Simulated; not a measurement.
Single-point calculation, with input and output: SiNH$_{4}$ClO

The run: single-point calculation of SiNH$_{4}$ClO, multiplicity 3, SMILES N[SiH](O)Cl. Method and program: HF/STO-3G, UHF.

The geometry is that of the parent species in another charge or spin state. The geometry comes from this level: PBE0-D4/def2-TZVP.

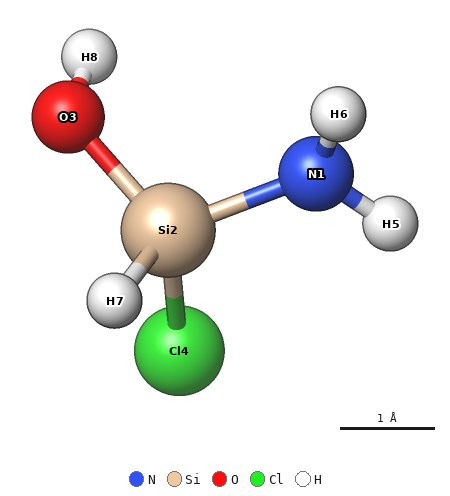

Figure 1. The structure as given in the input (ball-and-stick view, seen at a tilt; atoms are numbered from 1 in the order of the input). Bond lengths as drawn: Cl–Si 2.06 Å, H–N 1.01 Å, H–O 0.96 Å, H–Si 1.47 Å, N–Si 1.70 Å and O–Si 1.63 Å.

### Input
```yaml
basis:
  gaussian:
    orbitals: STO-3G
crystal:
  periodic: [false, false, false]
  atoms:
    - {symbol: N, position_ang: [-0.749800, 0.885600, -0.289000]}
    - {symbol: Si, position_ang: [0.524400, -0.226200, -0.115300]}
    - {symbol: O, position_ang: [0.551300, -0.861300, 1.386900]}
    - {symbol: Cl, position_ang: [0.173100, -1.641600, -1.566900]}
    - {symbol: H, position_ang: [-1.217200, 0.998000, -1.172700]}
    - {symbol: H, position_ang: [-0.806900, 1.712400, 0.283000]}
    - {symbol: H, position_ang: [1.896700, 0.277200, -0.308600]}
    - {symbol: H, position_ang: [-0.279500, -1.201200, 1.726700]}
magnetization:
  spin_polarized: true
  initial_magnetization: 2
hamiltonian:
  xc: hf
accuracy: high
output:
  orbitals: {seedname: orbitals}
```

Launched with:
```bash
dft run run.yaml --threads 1 --pin off --max-ram 3480MiB --events-out events.jsonl --progress --plain --runs-dir runs
```

### The program's output
```
Functional definition: HF
  name "HF"
  exchange = exact_x
  correlation = 0
648 factors; integrals over basis functions are off by at most 1.7e-8 eV
mean field evaluation 1: about -23666.2286 eV, gradient 1.8e1 eV
mean field evaluation 2: about -23666.3924 eV, gradient 1.8e1 eV
mean field evaluation 4: about -23669.4070 eV, gradient 2.2e0 eV
mean field evaluation 8: about -23669.6454 eV, gradient 1.7e-1 eV
mean field evaluation 16: about -23669.6470 eV, gradient 2.7e-8 eV
mean field evaluation 32: about -23668.1985 eV, gradient 1.6e-1 eV
mean field evaluation 64: about -23669.6654 eV, gradient 2.9e-8 eV
mean field evaluation 96: about -23668.6871 eV, gradient 1.4e0 eV
mean field evaluation 128: about -23668.2031 eV, gradient 3.5e0 eV
mean field evaluation 160: about -23669.6654 eV, gradient 7.0e-2 eV
mean field evaluation 192: about -23669.2483 eV, gradient 1.2e0 eV
mean field evaluation 224: about -23668.8309 eV, gradient 3.0e0 eV
mean field evaluation 256: about -23662.5048 eV, gradient 8.8e0 eV
mean field evaluation 288: about -23668.3450 eV, gradient 2.6e0 eV
mean field evaluation 320: about -23669.2262 eV, gradient 2.2e0 eV
mean field -23669.66544021 eV, -869.8441610522 hartree, gradient 2.9e-8 eV, S^2 2.007608; 4 other end points of the search recorded, 0 dependent functions left out
reference -23669.66544021 eV, -869.8441610522 hartree; 26, 24 occupied and 6, 8 virtual orbitals, 648 factors
Total energy: -23669.66544021 eV, -869.8441610522 hartree
```

### Results in brief

```csv
quantity,value
outcome,converged
total energy,−869.844161 hartree
basis functions,32
⟨S²⟩,2.008
SCF solution under orbital rotations,stable
HOMO (either spin),0.80 eV
LUMO (either spin),4.11 eV
hardware,"1 thread of Intel Xeon (Granite Rapids), 32 GiB of memory available, shared host"
wall time,1.1 s
peak memory,0.11 GiB
```
